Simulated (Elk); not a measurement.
**Run report: Ce, single-point calculation (part 1 of 2)**

- system: Ce (Fm-3m, 8 atoms in the cell)
- method: DFT, PBE, all-electron APW+lo, core hole, Dirac cores, scalar-relativistic bands (Elk 11.2.3 (patched build))

The structure was built on a prototype by a generator; it need not be a known phase. The run did not end well. It belongs to a series of runs on one base structure; here: hole of 1 electron in 3d5/2 of atom 1 (Ce).

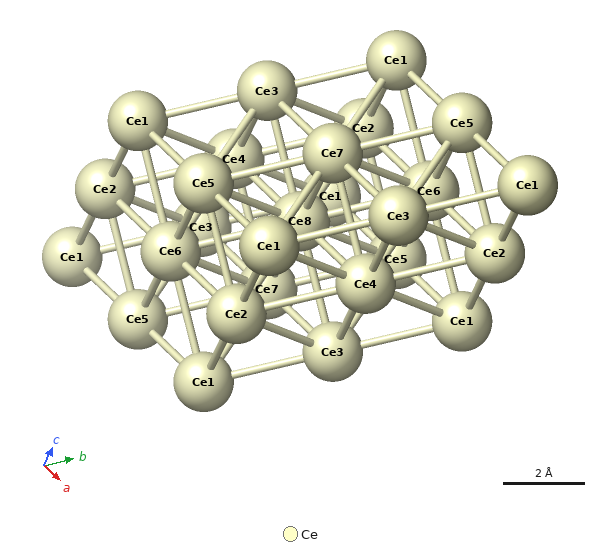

**Figure 1.** The structure as given in the input (ball-and-stick view of the cell of the calculation, seen at an oblique angle; atoms are numbered from 1 in the order of the input).

## Input file (elk.in)
```
tasks
  0

xctype
  20

rgkmax
  7.0

gmaxvr
  12.0

lmaxapw
  8

lmaxo
  6

lmaxi
  3

nrmtscf
  1.5

nempty
  12

epspot
  1e-06

epsengy
  1e-05

maxscl
  120

lradstp
  4

swidth
  0.003

reducebf
  0.5

spinpol
  .true.

sppath
  './'

avec
  0.00000000000 8.94999454186 8.94999454186
  8.94999454186 0.00000000000 8.94999454186
  8.94999454186 8.94999454186 0.00000000000

atoms
  2
  'Ce_h1.in'
  1
  0.000000000000 0.000000000000 0.000000000000   0.000 0.000 -0.500
  'Ce.in'
  7
  0.000000000000 0.000000000000 0.500000000000   0.000 0.000 -0.500
  0.000000000000 0.500000000000 0.000000000000   0.000 0.000 -0.500
  0.000000000000 0.500000000000 0.500000000000   0.000 0.000 -0.500
  0.500000000000 0.000000000000 0.000000000000   0.000 0.000 -0.500
  0.500000000000 0.000000000000 0.500000000000   0.000 0.000 -0.500
  0.500000000000 0.500000000000 0.000000000000   0.000 0.000 -0.500
  0.500000000000 0.500000000000 0.500000000000   0.000 0.000 -0.500

ngridk
  5 5 5
```

## Species file Ce.in
```
 'Ce'                                       : spsymb
 'cerium'                                   : spname
  -58.0000                                  : spzn
   255415.8431                              : spmass
  0.262613E-06    3.0000    71.8581    700    : rminsp, rmt, rmaxsp, nrmt
  19                                        : nstsp
   1   0   1   2.00000  T                   : nsp, lsp, ksp, occsp, spcore
   2   0   1   2.00000  T
   2   1   1   2.00000  T
   2   1   2   4.00000  T
   3   0   1   2.00000  T
   3   1   1   2.00000  T
   3   1   2   4.00000  T
   3   2   2   4.00000  T
   3   2   3   6.00000  T
   4   0   1   2.00000  T
   4   1   1   2.00000  T
   4   1   2   4.00000  T
   4   2   2   4.00000  T
   4   2   3   6.00000  T
   4   3   3   2.00000  F
   5   0   1   2.00000  F
   5   1   1   2.00000  F
   5   1   2   4.00000  F
   6   0   1   2.00000  F
   1                                        : apword
    0.1500   0  F                           : apwe0, apwdm, apwve
   0                                        : nlx
   6                                        : nlorb
   0   2                                    : lorbl, lorbord
    0.1500   0  F                           : lorbe0, lorbdm, lorbve
    0.1500   1  F
   1   2                                    : lorbl, lorbord
    0.1500   0  F                           : lorbe0, lorbdm, lorbve
    0.1500   1  F
   2   2                                    : lorbl, lorbord
    0.1500   0  F                           : lorbe0, lorbdm, lorbve
    0.1500   1  F
   3   2                                    : lorbl, lorbord
    0.1500   0  F                           : lorbe0, lorbdm, lorbve
    0.1500   1  F
   0   2                                    : lorbl, lorbord
    0.1500   0  F                           : lorbe0, lorbdm, lorbve
   -1.3797   0  T
   1   2                                    : lorbl, lorbord
    0.1500   0  F                           : lorbe0, lorbdm, lorbve
   -0.7361   0  T
```

Hardware: 2 threads of Arm Neoverse N1, 24 GiB of memory available, shared host.

Launch command:
```bash
OMP_NUM_THREADS=2 elk
```

## INFO.OUT (set-up, first and last loops)
```
┌─────────────────────────┐
│ Elk code version 11.2.3 │
└─────────────────────────┘

All units are atomic (Hartree, Bohr, etc.)

┌─────────────────────────────────────────────────┐
│ Ground-state run starting from atomic densities │
└─────────────────────────────────────────────────┘

Lattice vectors :
   0.000000000       8.949994542       8.949994542
   8.949994542       0.000000000       8.949994542
   8.949994542       8.949994542       0.000000000

Reciprocal lattice vectors :
 -0.3510161530      0.3510161530      0.3510161530
  0.3510161530     -0.3510161530      0.3510161530
  0.3510161530      0.3510161530     -0.3510161530

Unit cell volume      :    1433.832127
Brillouin zone volume :   0.1729980859

Muffin-tin inner radius fraction :   0.1000000000E-01

Nuclei treated as point charges

Species : 1 (Ce_h1)
 parameters loaded from : Ce_h1.in
 name : cerium
 nuclear charge    :   -58.00000000
 electronic charge :    58.00000000
 atomic mass :    255415.8431
 muffin-tin radius :    3.000000000
 number of radial points in muffin-tin :   1049
 inner part over the whole radius :   0.9648254326E-02
 number on inner part of muffin-tin    :    757
 approximate nuclear radius :   0.9281611070E-04
 number of mesh points to nuclear radius :    396
 atomic positions (lattice), magnetic fields (Cartesian) :
  1 :   0.00000000  0.00000000  0.00000000    0.00000000  0.00000000 -0.50000000

Species : 2 (Ce)
 parameters loaded from : Ce.in
 name : cerium
 nuclear charge    :   -58.00000000
 electronic charge :    58.00000000
 atomic mass :    255415.8431
 muffin-tin radius :    3.000000000
 number of radial points in muffin-tin :   1049
 inner part over the whole radius :   0.9648254326E-02
 number on inner part of muffin-tin    :    757
 approximate nuclear radius :   0.9281611070E-04
 number of mesh points to nuclear radius :    396
 atomic positions (lattice), magnetic fields (Cartesian) :
  1 :   0.00000000  0.00000000  0.50000000    0.00000000  0.00000000 -0.50000000
  2 :   0.00000000  0.50000000  0.00000000    0.00000000  0.00000000 -0.50000000
  3 :   0.00000000  0.50000000  0.50000000    0.00000000  0.00000000 -0.50000000
  4 :   0.50000000  0.00000000  0.00000000    0.00000000  0.00000000 -0.50000000
  5 :   0.50000000  0.00000000  0.50000000    0.00000000  0.00000000 -0.50000000
  6 :   0.50000000  0.50000000  0.00000000    0.00000000  0.00000000 -0.50000000
  7 :   0.50000000  0.50000000  0.50000000    0.00000000  0.00000000 -0.50000000

Total number of atoms per unit cell :    8
Total muffin-tin volume :    904.7786842
 ratio of muffin-tin to unit cell volume :   0.6310213500

Spin treatment :
 spin-polarised
 global magnetic field (Cartesian) :    0.000000000       0.000000000       0.000000000
 collinear magnetisation in z-direction

Number of Bravais lattice symmetries :   48
Number of crystal symmetries         :   48
Crystal has inversion symmetry
Real symmetric eigensolver will be used

k-point grid :      5     5     5
k-point offset :    0.000000000       0.000000000       0.000000000
k-point set is reduced with full crystal symmetry group
Total number of k-points :       10

Muffin-tin radius times maximum |G+k| :    7.000000000
 using average radius
Maximum |G+k| for APW functions       :    2.333333333
Maximum (1/2)|G+k|²                   :    2.722222222
Maximum |G| for potential and density :    12.00000000
Constant for pseudocharge density :    9
 order of it for each species :   16  16
 order of it for pair densities of each species (exact exchange by exxq0 0: 16) :   10  10
Radial integration step length :    4

G-vector grid sizes :     49    49    49
Number of G-vectors :    41703

Maximum angular momentum used for
 APW functions            :    8
 outer part of muffin-tin :    6
 inner part of muffin-tin :    3

Total nuclear charge    :   -464.0000000
Total core charge       :    367.0000000
Total valence charge    :    97.00000000
Total excess charge     :    0.000000000
Total electronic charge :    464.0000000

Effective Wigner radius, rₛ :   0.9035743744

Number of empty states         :     96
Total number of valence states :    290
Total number of core states    :    368

Third-order local-orbitals added for an l without core states : T
Total number of local-orbitals :    216

Exchange-correlation functional :     20     0     0
 Perdew-Burke-Ernzerhof, Phys. Rev. Lett. 77, 3865 (1996)
 gradient requirement :    1
 generalised gradient approximation (GGA)

Smearing type :    3
 Fermi-Dirac
Smearing width :   0.3000000000E-02
Effective electronic temperature (K) :    947.3250744

Mixing type :    3
 Broyden mixing, J. Phys. A: Math. Gen. 17, L317 (1984)

Kohn-Sham potential initialised from atomic data

┌──────────────────────────────┐
│ Self-consistent loop started │
└──────────────────────────────┘

┌─────────────────┐
│ Loop number : 1 │
└─────────────────┘

Energies :
 Fermi                       :     0.28811660607571
 sum of occupied eigenvalues :     -43706.423049398
 electron kinetic            :      75895.986680413
 core electron kinetic       :      75451.403044914
 Coulomb                     :     -145112.83170111
 Coulomb potential           :     -117819.24719599
 nuclear-nuclear             :     -6893.1778426926
 electron-nuclear            :     -158787.12928106
 Hartree                     :      20567.475422645
 Madelung                    :     -86203.208103115
 xc potential                :     -1783.0798429571
 xc effective B-field        :    -0.11374660264948E-01
 external B-field            :      0.0000000000000
 exchange                    :     -1644.4553345029
 correlation                 :     -25.798187215554
 electron entropic           :    -0.77570372855779E-02
 total energy                :     -70887.106299453
 (external B-field energy excluded from total)

Density of states at Fermi energy :    260.0342042
 (states/Hartree/unit cell)

Estimated indirect band gap :   0.8315688039E-03
 from k-point 4 to k-point 4
Estimated direct band gap   :   0.8315688039E-03
 at k-point 4

Charges :
 core                        :    367.0000000
 valence                     :    97.00000000
 interstitial                :    15.28918502
 muffin-tins (core leakage)
  species : 1 (Ce_h1)
   atom 1                    :    55.38093874     (  0.4392822247E-04)
  species : 2 (Ce)
   atom 1                    :    56.18850470     (  0.6693091836E-04)
   atom 2                    :    56.18850470     (  0.6693091836E-04)
   atom 3                    :    56.18850470     (  0.6693091836E-04)
   atom 4                    :    56.18850470     (  0.6693091836E-04)
   atom 5                    :    56.18850470     (  0.6693091836E-04)
   atom 6                    :    56.18850470     (  0.6693091836E-04)
   atom 7                    :    56.19884804     (  0.6696112566E-04)
 total in muffin-tins        :    448.7108150
 total calculated charge     :    463.9966731
 total charge                :    464.0000000
 error                       :   0.3326949657E-02

Moments :
 interstitial                :   0.7715356883
 muffin-tins
  species : 1 (Ce_h1)
   atom 1                    :   0.4593220072
  species : 2 (Ce)
   atom 1                    :   0.2831567378
   atom 2                    :   0.2831567378
   atom 3                    :   0.2831567378
   atom 4                    :   0.2831567378
   atom 5                    :   0.2831567378
   atom 6                    :   0.2831567378
   atom 7                    :   0.2851227321
 total in muffin-tins        :    2.443385166
 total moment                :    3.214920854

┌─────────────────┐
│ Loop number : 2 │
└─────────────────┘

Energies :
 Fermi                       :     0.28815868595450
 sum of occupied eigenvalues :     -43709.929972325
 electron kinetic            :      75900.405024147
 core electron kinetic       :      75453.638447247
 Coulomb                     :     -145117.09612439
 Coulomb potential           :     -117816.55995392
 nuclear-nuclear             :     -6893.1778426926
 electron-nuclear            :     -158798.45072570
 Hartree                     :      20574.532444009
 Madelung                    :     -86208.816147426
 xc potential                :     -1793.6918407796
 xc effective B-field        :    -0.12204042917962E-01
 external B-field            :      0.0000000000000
 exchange                    :     -1644.6799020359
 correlation                 :     -25.798746784799
 electron entropic           :    -0.79573443443313E-02
 total energy                :     -70887.177706403
 (external B-field energy excluded from total)
```

Run time: the Elk run behind this (8 atoms in its input) was stopped at its time limit after 20 min of wall time on 2 threads of Arm Neoverse N1. The machine was shared with other jobs.
